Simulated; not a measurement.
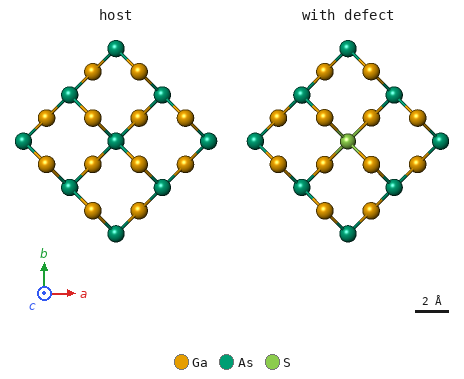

Left: perfect GaAs. Right: the same region with one point defect, after relaxing the atoms in a supercell of 64 sites. The picture is a ball-and-stick view of the atoms within 6.0 Å of one point, in a slice 4.2 Å thick across the line of sight, seen along the c axis.

Computed with an electronic-structure code, DFT, HSE06, PAW, plane waves. Settings: plane-wave cutoff 420 eV; k-point mesh 1 × 1 × 1; mesh shifted by (0.25, 0.25, 0.25); no spin polarisation. Fermi-Dirac smearing of 0.01 eV. A uniform background neutralises the charged cell. The axes drawn are those of the host's conventional cell.

What kind of defect was made?

An arsenic atom is replaced by sulfur.

The charge state of the cell is +1.

How does the lattice respond?

In the host the As atom has 4 Ga at 2.45 Å; the S atom ends with 4 Ga at 2.47 to 2.49 Å. Of the host's atoms, a gallium atom moves furthest from its site, by 0.03 Å.

Limits of the set-up: the cell is charged, on a uniform background, and energies carry no finite-size correction.

The HSE06 relaxation behind this (64 atoms in its input) needed 46 s of wall time on one NVIDIA GB200 GPU, with 8 threads of Arm Neoverse V2. The machine was shared with other jobs. The program was a development build.
